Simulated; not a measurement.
# Adsorbates on Nb(110) at a quarter monolayer

Which adsorbates raise and which lower the work function of Nb(110), and does electronegativity tell?

Set-up. Plane waves with PAW datasets (the program's set soft_2), PBE; unreconstructed slabs of 4 layers at the tabulated experimental lattice constant with the lower two held, one adsorbate in a 2×2 cell relaxed from the site named, 6×6 k-points (12×12 for the clean 1×1 cell), 18 Å of vacuum, dipole correction. The dipole per adsorbate is the change of the cell's dipole; electronegativities are Pauling's.

The runs side by side:

| system | starting site | electronegativity, adsorbate less metal | clean (eV) | covered (eV) | change (eV) | dipole per adsorbate (D) |
| --- | --- | --- | --- | --- | --- | --- |
| Cs/Nb(110) | hollow | −0.81 | 4.49 | 1.57 | −2.93 | +2.39 |
| K/Nb(110) | hollow | −0.78 | 4.49 | 1.58 | −2.91 | +2.37 |
| Ba/Nb(110) | hollow | −0.71 | 4.49 | 2.00 | −2.49 | +2.03 |
| Na/Nb(110) | hollow | −0.67 | 4.49 | 2.00 | −2.49 | +2.03 |
| Ca/Nb(110) | hollow | −0.60 | 4.49 | 2.11 | −2.38 | +1.94 |
| La/Nb(110) | hollow | −0.50 | 4.49 | 2.40 | −2.10 | +1.71 |
| Y/Nb(110) | hollow | −0.38 | 4.49 | 2.45 | −2.04 | +1.66 |
| Li/Nb(110) | hollow | −0.62 | 4.49 | 2.48 | −2.01 | +1.64 |
| Br/Nb(110) | hollow | +1.36 | 4.49 | 4.13 | −0.36 | +0.29 |
| Cl/Nb(110) | hollow | +1.56 | 4.49 | 4.28 | −0.21 | +0.17 |
| C/Nb(110) | hollow | +0.95 | 4.49 | 4.38 | −0.12 | +0.12 |
| H/Nb(110) | hollow | +0.60 | 4.49 | 4.42 | −0.07 | +0.06 |
| O/Nb(110) | hollow | +1.84 | 4.49 | 4.44 | −0.06 | +0.05 |
| N/Nb(110) | hollow | +1.44 | 4.49 | 4.67 | +0.18 | −0.15 |
| Si/Nb(110) | hollow | +0.30 | 4.49 | 4.89 | +0.40 | −0.32 |
| B/Nb(110) | hollow | +0.44 | 4.49 | 4.97 | +0.47 | −0.38 |
| P/Nb(110) | hollow | +0.59 | 4.49 | 5.12 | +0.63 | −0.50 |

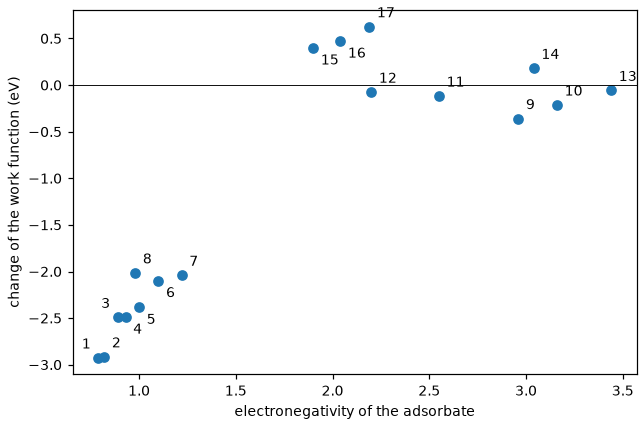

Change of the work function at 0.25 ML.

**Answer.** The change runs from −2.93 eV (Cs/Nb(110)) to +0.63 eV (P/Nb(110)); falls of over 0.15 eV: 10, rises: 4, in between: 3. Over all rows it follows the electronegativity of the adsorbate loosely (correlation 0.84); among the 9 adsorbates with an electronegativity over 1.8 alone the correlation is −0.65. In the run itself the adsorbate sank to the height of the top metal layer or under it in C/Nb(110). Of the 9 adsorbates whose electronegativity passes the metal's by 0.25 or more, 4 raise it by over 0.15 eV. A positive dipole has its positive end outwards. Worked for Cs/Nb(110): +2.39 D is +0.498 e·Å, one in 30.8 Å², and the Helmholtz step −180.95 V·Å × p/A is −2.92 eV against a change of −2.93 eV; what is left is a shift on the thin slab's other side.

Caveats: One starting site was run; real layers may sit elsewhere, sink into the surface or rebuild it. Changes under about 0.15 eV are within the error of slabs this thin. The runs are without spin. The table is a selection: not every member that was run is listed.

Measured cost of this study's runs, whether or not they are used above (PBE, cutoff 420 eV), on shared hosts:

| run | formula | atoms | k-mesh | hardware | runs | wall time |
| --- | --- | --- | --- | --- | --- | --- |
| relaxation of atoms | various | 4 to 37 | 4×4×1 to 12×12×1 | 4 threads of Arm Neoverse V1 | 37 | 17 s to 47 min each |
| relaxation of atoms and DOS | various | 17 to 18 | 6×6×1 | 4 threads of Arm Neoverse V1 | 23 | 4.5 to 19 min each |
| relaxation of atoms | Nb; BaNb36; YNb36 | 4 to 37 | 4×4×1 to 12×12×1 | 4 threads of Arm Neoverse V2 | 4 | 15 s to 40 min each |
| relaxation of atoms and DOS | BaNb16; YNb16 | 17 | 6×6×1 | 4 threads of Arm Neoverse V2 | 2 | 7.6 to 9.9 min each |
| relaxation of atoms | Nb; LiNb36; LiNb4 | 4 to 37 | 4×4×1 to 12×12×1 | 8 threads of Intel Xeon at 2.60GHz (Ice Lake) | 3 | 8.6 s to 7 min each |
| relaxation of atoms and DOS | LiNb16; LiNb8 | 17 to 18 | 6×6×1 | 8 threads of Intel Xeon at 2.60GHz (Ice Lake) | 2 | 2 to 2.5 min each |
